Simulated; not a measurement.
# States layer by layer in Ca/Pt(100)

The density of states of Ca/Pt(100), projected onto the atoms of each layer (PBE, 6 × 6 k-points in the plane). Symbols along the top name the layers, the dashed line is the Fermi level. The brightest or darkest 1 % of values share one colour.

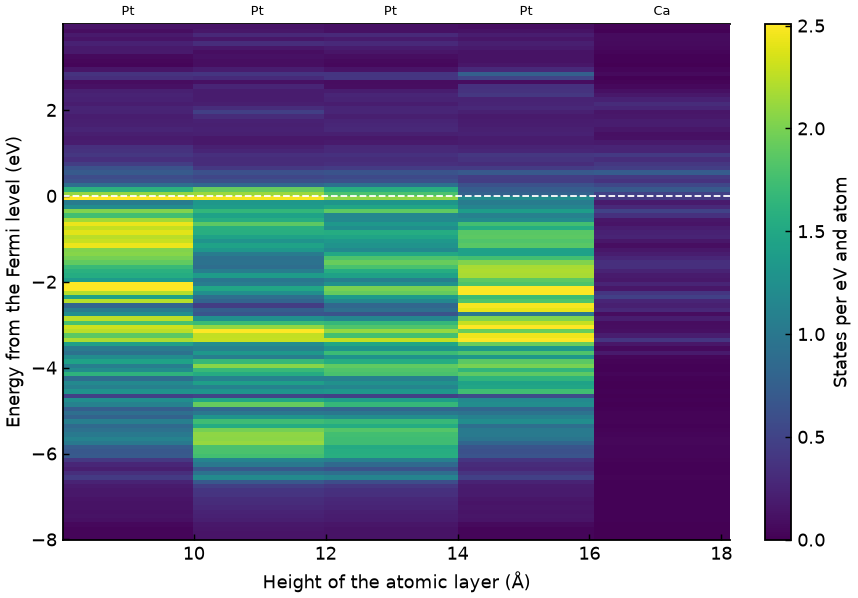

Within 1 eV of the Fermi level the Pt layer at 9.0 Å has the most states, 1.42 per eV and atom, and the Ca layer at 17.1 Å the fewest, 0.37. There is one Ca atom to 15.4 Å² of surface. Ca sits on the upper face alone, in hollows; whether it would rather sit elsewhere isn't told here. The lower face is bare. Spin–orbit coupling is left out.

Unless a measurement is named, the values are calculated.

Run time: 3.7 min on 4 threads of Arm Neoverse V2, shared host (relaxation of atoms and DOS, PBE, CaPt8, 18 atoms, k-mesh 6×6×1, cutoff 420 eV).
